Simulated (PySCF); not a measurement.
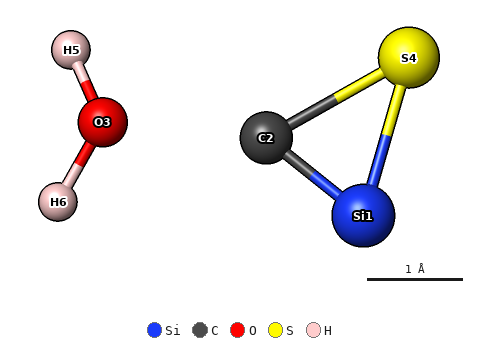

Figure 1. The starting structure (ball-and-stick view, seen at a tilt; atoms are numbered from 1 in the order of the input). Bond lengths as drawn: C–S 1.73 Å, C–Si 1.33 Å, H–O 0.97 Å and S–Si 1.76 Å.

# Geometry relaxation of CH2OSSi (part 1 of 3)

CH2OSSi, computed with RKS PBE-D4/def2-SVP, density fitting (PySCF 2.14.0).

### Input
```python
import json, numpy as np
from pyscf import gto, scf, dft, mp, cc
EV, BOHR = 27.211386245988, 0.529177210903
mol = gto.M(atom="""
Si 0.252070 -1.374371 1.277853
C 0.011229 -0.603182 0.223453
O 0.233587 1.031862 -0.365942
S -0.012728 -2.271365 -0.216332
H -0.252746 1.142741 -1.197859
H 0.067981 1.694809 0.322516
""", basis="def2-svp", charge=0, spin=0, max_memory=4335, verbose=0)
def mean_field(mol, dm=None):
    mf = dft.RKS(mol, xc="pbe").density_fit()
    mf.conv_tol = 1e-9; mf.grids.level = 4
    mf.kernel(dm0=dm)
    if not mf.converged: mf = mf.newton().run(mf.mo_coeff, mf.mo_occ)
    assert mf.converged
    return mf
def d4(mol):
    from pyscf.dispersion.dftd4 import DFTD4Dispersion
    real = gto.M(atom=[(mol.atom_pure_symbol(i), mol.atom_coord(i)) for i in range(6)], unit='B', charge=mol.charge, spin=None, basis='def2-svp', verbose=0)
    r = DFTD4Dispersion(real, xc="pbe", atm=True).get_dispersion(grad=True); return r["energy"], r["gradient"]
def energy_and_gradient(mol, dm=None):
    mf = mean_field(mol, dm); e, g = d4(mol)
    return mf, (mf.e_tot + e) * EV, (mf.nuc_grad_method().kernel()[:6] + g) * EV / BOHR
out = {}
# rational-function steps on a BFGS-updated Hessian; the first Hessian (eV/A^2) comes from GFN2-xTB
H = np.load("h0.npy"); x = mol.atom_coords(unit="A").ravel(); dm = old = None; trust = 0.2; steps = []
for it in range(90):
    mol.set_geom_(x.reshape(-1, 3), unit="A"); mf, e, g = energy_and_gradient(mol, dm); g = g.ravel(); dm = mf.make_rdm1()
    print(f"relax step {it + 1}: E = {e:.6f} eV, largest force component {abs(g).max():.4f} eV/A", flush=True); steps.append([e, x.reshape(-1, 3).tolist(), (-g).reshape(-1, 3).tolist()])
    if abs(g).max() < 0.03: out['converged'] = True; break
    if old is not None:
        s, z = x - old[0], g - old[1]
        if s @ z > 1e-8: H = H + np.outer(z, z) / (s @ z) - np.outer(H @ s, H @ s) / (s @ H @ s)
        trust = max(0.03, trust / 2) if e > old[2] + 1e-4 else min(0.35, trust * 1.3)
    w, V = np.linalg.eigh(H); w = np.maximum(abs(w), 0.08); f = V.T @ g; M = np.diag(np.append(w, 0.0)); M[-1, :-1] = M[:-1, -1] = f
    dx = V @ (-f / (w - np.linalg.eigvalsh(M)[0])); big = np.linalg.norm(dx.reshape(-1, 3), axis=1).max(); dx *= min(1, trust / big)
    old = (x, g, e); x = x + dx
out.update(energy=e, forces=steps[-1][2], positions=steps[-1][1], steps=steps)
out['s2'] = mf.spin_square()[0]; out['nelec'] = mol.nelec
print(f"Total energy {out['energy']:.6f} eV, <S^2> {out['s2']:.4f}")
json.dump(out, open("out.json", "w"), default=float)
```

Run on 2 threads of AMD EPYC, 23 GiB of memory available, shared host.

Launch command:
```bash
OMP_NUM_THREADS=2 python run.py
```

### The program's output
```
.333075 eV, largest force component 10.4543 eV/A
relax step 4: E = -21804.543011 eV, largest force component 3.0046 eV/A
relax step 5: E = -21804.529675 eV, largest force component 3.0942 eV/A
relax step 6: E = -21804.713866 eV, largest force component 1.8732 eV/A
relax step 7: E = -21804.849821 eV, largest force component 1.6714 eV/A
relax step 8: E = -21804.914633 eV, largest force component 1.5514 eV/A
relax step 9: E = -21805.053845 eV, largest force component 1.8462 eV/A
relax step 10: E = -21805.114262 eV, largest force component 1.9688 eV/A
relax step 11: E = -21805.115216 eV, largest force component 5.0032 eV/A
relax step 12: E = -21805.325472 eV, largest force component 2.3211 eV/A
relax step 13: E = -21805.436126 eV, largest force component 1.3340 eV/A
relax step 14: E = -21805.481547 eV, largest force component 2.4829 eV/A
relax step 15: E = -21805.254659 eV, largest force component 3.9855 eV/A
relax step 16: E = -21805.628112 eV, largest force component 0.5323 eV/A
relax step 17: E = -21805.650394 eV, largest force component 1.3994 eV/A
relax step 18: E = -21805.682308 eV, largest force component 0.8241 eV/A
relax step 19: E = -21805.725539 eV, largest force component 0.3866 eV/A
relax step 20: E = -21805.743877 eV, largest force component 1.1725 eV/A
relax step 21: E = -21805.794991 eV, largest force component 1.1980 eV/A
relax step 22: E = -21805.714603 eV, largest force component 3.5218 eV/A
relax step 23: E = -21805.895372 eV, largest force component 0.4217 eV/A
relax step 24: E = -21805.952317 eV, largest force component 1.0226 eV/A
relax step 25: E = -21806.026893 eV, largest force component 0.7150 eV/A
relax step 26: E = -21806.121320 eV, largest force component 0.9387 eV/A
relax step 27: E = -21805.544408 eV, largest force component 1.2565 eV/A
relax step 28: E = -21806.095817 eV, largest force component 0.7503 eV/A
relax step 29: E = -21806.114281 eV, largest force component 1.3635 eV/A
relax step 30: E = -21805.601201 eV, largest force component 0.8193 eV/A
relax step 31: E = -21806.144233 eV, largest force component 0.6425 eV/A
relax step 32: E = -21805.627846 eV, largest force component 0.5797 eV/A
relax step 33: E = -21806.154395 eV, largest force component 0.7418 eV/A
relax step 34: E = -21806.167317 eV, largest force component 0.4690 eV/A
relax step 35: E = -21805.639818 eV, largest force component 0.7667 eV/A
relax step 36: E = -21806.187262 eV, largest force component 0.4338 eV/A
relax step 37: E = -21805.662578 eV, largest force component 0.4218 eV/A
relax step 38: E = -21806.205839 eV, largest force component 0.6904 eV/A
relax step 39: E = -21806.211329 eV, largest force component 0.6692 eV/A
relax step 40: E = -21806.216327 eV, largest force component 0.6878 eV/A
relax step 41: E = -21806.225507 eV, largest force component 0.7495 eV/A
relax step 42: E = -21806.240043 eV, largest force component 0.6701 eV/A
relax step 43: E = -21806.247170 eV, largest force component 0.5782 eV/A
relax step 44: E = -21805.661743 eV, largest force component 0.4854 eV/A
relax step 45: E = -21806.252717 eV, largest force component 0.7016 eV/A
relax step 46: E = -21805.670185 eV, largest force component 0.4563 eV/A
relax step 47: E = -21806.257002 eV, largest force component 0.6356 eV/A
relax step 48: E = -21806.258474 eV, largest force component 0.6438 eV/A
relax step 49: E = -21806.262646 eV, largest force component 0.6539 eV/A
relax step 50: E = -21806.275333 eV, largest force component 0.6153 eV/A
relax step 51: E = -21806.295867 eV, largest force component 0.6532 eV/A
relax step 52: E = -21806.328015 eV, largest force component 0.6189 eV/A
relax step 53: E = -21806.336980 eV, largest force component 0.6877 eV/A
relax step 54: E = -21806.332247 eV, largest force component 2.1466 eV/A
relax step 55: E = -21806.394516 eV, largest force component 0.8228 eV/A
relax step 56: E = -21806.427672 eV, largest force component 0.6667 eV/A
relax step 57: E = -21806.472887 eV, largest force component 1.2241 eV/A
relax step 58: E = -21806.525709 eV, largest force component 1.9182 eV/A
relax step 59: E = -21806.601067 eV, largest force component 1.5737 eV/A
relax step 60: E = -21806.660403 eV, largest force component 1.0283 eV/A
relax step 61: E = -21806.678202 eV, largest force component 1.5049 eV/A
relax step 62: E = -21806.710594 eV, largest force component 0.1236 eV/A
relax step 63: E = -21806.712763 eV, largest force component 0.1816 eV/A
relax step 64: E = -21806.714031 eV, largest force component 0.1071 eV/A
relax step 65: E = -21806.714484 eV, largest force component 0.0559 eV/A
relax step 66: E = -21806.714905 eV, largest force component 0.0313 eV/A
relax step 67: E = -21806.715066 eV, largest force component 0.0510 eV/A
relax step 68: E = -21806.715145 eV, largest force component 0.0489 eV/A
relax step 69: E = -21806.715243 eV, largest force component 0.0366 eV/A
relax step 70: E = -21806.715310 eV, largest force component 0.0433 eV/A
relax step 71: E = -21806.715418 eV, largest force component 0.0486 eV/A
relax step 72: E = -21806.715629 eV, largest force component 0.0631 eV/A
relax step 73: E = -21806.716086 eV, largest force component 0.0833 eV/A
relax step 74: E = -21806.716953 eV, largest force component 0.1245 eV/A
relax step 75: E = -21806.718295 eV, largest force component 0.1599 eV/A
relax step 76: E = -21806.720065 eV, largest force component 0.1190 eV/A
relax step 77: E = -21806.721249 eV, largest force component 0.0765 eV/A
relax step 78: E = -21806.721880 eV, largest force component 0.0905 eV/A
relax step 79: E = -21806.722406 eV, largest force component 0.0378 eV/A
relax step 80: E = -21806.722807 eV, largest force component 0.1045 eV/A
relax step 81: E = -21806.722931 eV, largest force component 0.1690 eV/A
relax step 82: E = -21806.723480 eV, largest force component 0.0528 eV/A
relax step 83: E = -21806.723590 eV, largest force component 0.0485 eV/A
relax step 84: E = -21806.723701 eV, largest force component 0.0201 eV/A
```

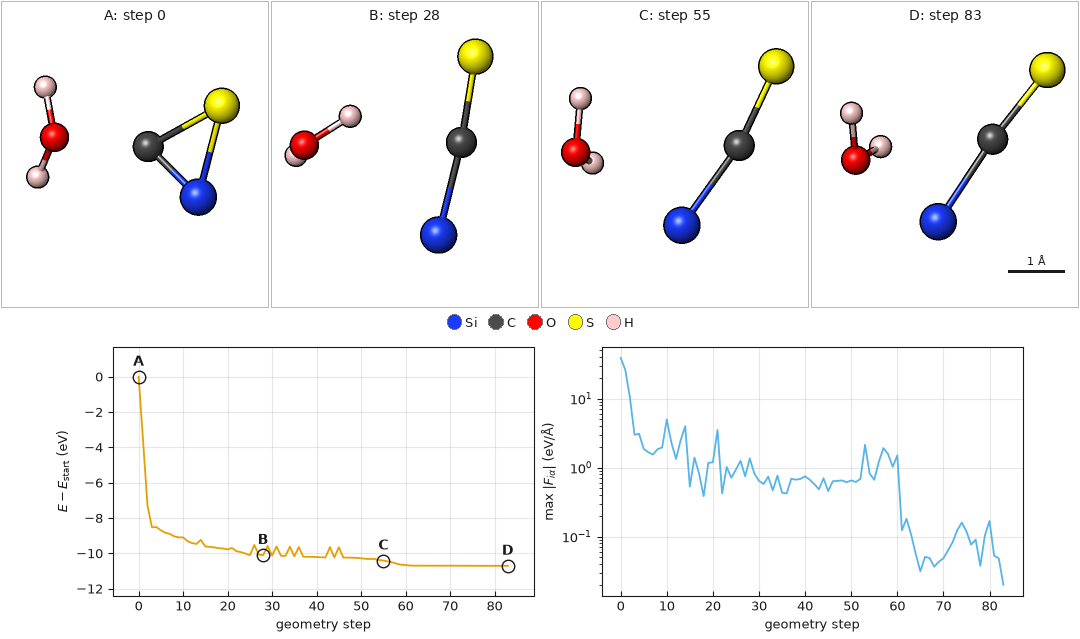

Figure 2. Frames of the relaxation (ball-and-stick view, seen at a tilt) above the curves, on which the letters mark them (steps are counted from 0).

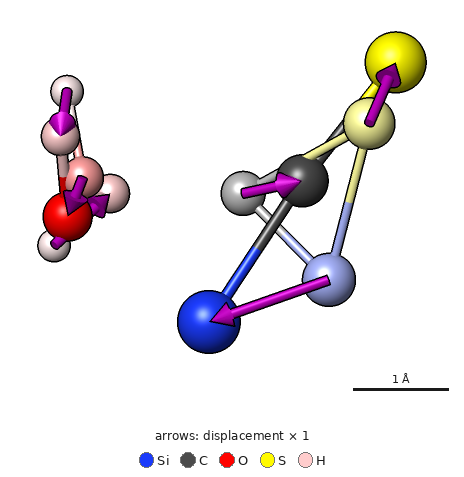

Figure 3. Start (faint) and end (solid) with the displacements as pink arrows, at true length (ball-and-stick view, seen at a tilt). The two geometries are laid on each other by the best rigid fit. Si1 moves most after the best rigid fit: 1.35 Å. By element the largest moves are Si 1.35 Å, H 0.91 Å, S 0.89 Å, C 0.72 Å, O 0.47 Å. Distances before and after: Si1–S4 1.763 → 3.375 Å, Si1–C2 1.328 → 1.788 Å, C2–S4 1.725 → 1.590 Å, O3–H5 0.970 → 0.981 Å. Bonds break: Si1–S4 (1.76 → 3.37 Å). Among the angles that change: Si1–C2–S4 69.1° → 174.3°, H5–O3–H6 116.4° → 104.5°. After 83 geometry steps the energy has fallen by 10.703 eV. The largest force component goes from 39 to 0.02 eV/Å. (Atoms are counted from 1 in the order of the input.)

```
Total energy -21806.723701 eV, <S^2> 0.0000
```

### Trajectory as extended XYZ (Å, eV, eV/Å), 72 of the 84 frames kept, from step=1 to step=84
```
6
Properties=species:S:1:pos:R:3:forces:R:3 step=1 energy=-21796.02062
Si    0.2521   -1.3744    1.2779    8.3479 -10.9414  39.1187
C     0.0112   -0.6032    0.2235   -6.4916  20.3036 -24.9725
O     0.2336    1.0319   -0.3659    1.3197  -2.0828  -0.6102
S    -0.0127   -2.2714   -0.2163   -2.0911  -7.7890 -13.8431
H    -0.2527    1.1427   -1.1979   -0.5223   0.3558   0.0139
H     0.0680    1.6948    0.3225   -0.5627   0.1539   0.2936
6
Properties=species:S:1:pos:R:3:forces:R:3 step=2 energy=-21799.66518
Si    0.2666   -1.3150    1.3836    5.6735  -8.0815  26.2068
C    -0.0019   -0.5833    0.2236   -4.8751  15.7875 -16.4632
O     0.3259    0.9259   -0.4015   -0.5819   0.7479  -0.3575
S    -0.0223   -2.1221   -0.3107   -1.0885  -6.8927  -9.3679
H    -0.2886    1.1369   -1.1671    0.4668  -0.4607   0.6367
H     0.0197    1.5781    0.3159    0.4053  -1.1006  -0.6548
6
Properties=species:S:1:pos:R:3:forces:R:3 step=3 energy=-21803.33307
Si    0.2631   -1.2071    1.4889    2.1229  -3.6934  10.4543
C    -0.0581   -0.4567    0.1849   -2.4016   4.0853  -6.6720
O     0.2877    0.8503   -0.4070    0.6730   0.7647  -0.2924
S     0.0355   -2.1328   -0.4062   -0.0698  -1.2082  -2.8205
H    -0.2888    1.0997   -1.1529   -0.4852   0.0411  -0.4900
H     0.0600    1.4671    0.3360    0.1603   0.0107  -0.1796
6
Properties=species:S:1:pos:R:3:forces:R:3 step=5 energy=-21804.52968
Si    0.1112   -1.3453    1.8632   -0.0098   0.0324  -0.2070
C    -0.1809   -0.6430    0.2520    0.7765  -1.7214  -1.1304
O     0.4367    1.0861   -0.5395   -1.8219   1.3197   3.0942
S     0.3441   -2.1124   -0.6403   -0.6865   1.6053   1.1441
H    -0.2876    1.1503   -1.1873   -0.1816  -0.2160  -0.5964
H    -0.1241    1.4848    0.2954    1.9235  -1.0202  -2.3043
6
Properties=species:S:1:pos:R:3:forces:R:3 step=6 energy=-21804.71387
Si    0.1412   -1.3767    1.8908   -0.1711   0.3899  -0.4537
C    -0.1879   -0.6759    0.2722    0.7179  -1.8732  -0.5725
O     0.3124    1.0306   -0.5161    1.6462  -0.5760   1.7592
S     0.2793   -2.1500   -0.6224   -0.5577   1.6233   0.8066
H    -0.2688    1.2261   -1.2291   -1.5237   0.2986  -1.4791
H     0.0233    1.5665    0.2482   -0.1114   0.1372  -0.0608
6
Properties=species:S:1:pos:R:3:forces:R:3 step=7 energy=-21804.84982
Si    0.2218   -1.3722    1.8293   -0.0323   0.1826   0.4449
C    -0.1774   -0.6700    0.2591    0.1168  -0.0788   0.1251
O     0.4125    1.0334   -0.5109   -0.8701  -0.3403  -1.6714
S     0.0585   -2.0957   -0.6159   -0.0573  -0.0821  -0.5285
H    -0.3618    1.1466   -1.1553    1.0769  -0.1925   0.8724
H     0.1464    1.5780    0.2370   -0.2335   0.5113   0.7575
6
Properties=species:S:1:pos:R:3:forces:R:3 step=8 energy=-21804.91463
Si   -0.0521   -1.4593    1.8394   -0.2149   0.3945   0.6985
C    -0.2001   -0.7502    0.2364    0.2030   0.4506   0.9685
O     0.4845    1.0687   -0.3975    0.5910   0.0107   0.8946
S     0.0641   -2.0555   -0.7141    0.0983  -0.7698  -1.5514
H    -0.0670    1.1398   -1.1772   -0.6825   0.1271  -0.8729
H     0.0715    1.6768    0.2562    0.0051  -0.2134  -0.1375
6
Properties=species:S:1:pos:R:3:forces:R:3 step=9 energy=-21805.05384
Si   -0.2146   -1.6933    1.7781   -0.2540   0.6119  -0.1847
C    -0.2192   -0.8763    0.1943    0.8394  -1.8462  -0.5899
O     0.4684    1.1295   -0.2216    0.1954  -0.0364   0.6162
S     0.1085   -1.9936   -1.0557   -0.4633   1.4033   0.7666
H     0.1172    1.3396   -1.1076   -0.3294   0.1896   0.1496
H     0.0409    1.7138    0.4550    0.0118  -0.3223  -0.7578
6
Properties=species:S:1:pos:R:3:forces:R:3 step=10 energy=-21805.11426
Si   -0.4008   -1.7535    1.8082   -0.1061   0.9043  -0.7759
C    -0.2219   -0.9563    0.1875    0.5818  -1.8301   0.1689
O     0.5361    1.1570   -0.1329   -1.0846   1.1296  -0.5628
S     0.1227   -1.9356   -1.1217   -0.3697   1.0679   0.5619
H     0.3088    1.3136   -1.1196    0.1165  -0.1269   1.9688
H    -0.0438    1.7940    0.4205    0.8624  -1.1447  -1.3611
6
Properties=species:S:1:pos:R:3:forces:R:3 step=12 energy=-21805.32547
Si   -0.2655   -1.9570    1.7872   -0.0195   0.3749  -0.0304
C    -0.1382   -1.1798    0.2020    0.1223  -1.0469  -2.3211
O     0.6087    1.2174   -0.0568    1.5609  -0.9007   0.5278
S    -0.1352   -1.6254   -1.4135   -0.1100   0.6568   2.1174
H     0.2185    1.4000   -0.8950   -0.3696  -0.2646  -2.2775
H     0.0133    1.7644    0.4177   -1.1842   1.1807   1.9839
```

Cost: the PySCF run behind this (6 atoms in its input) took 21 min of wall time on 2 threads of AMD EPYC 7B13. The machine was shared with other jobs.
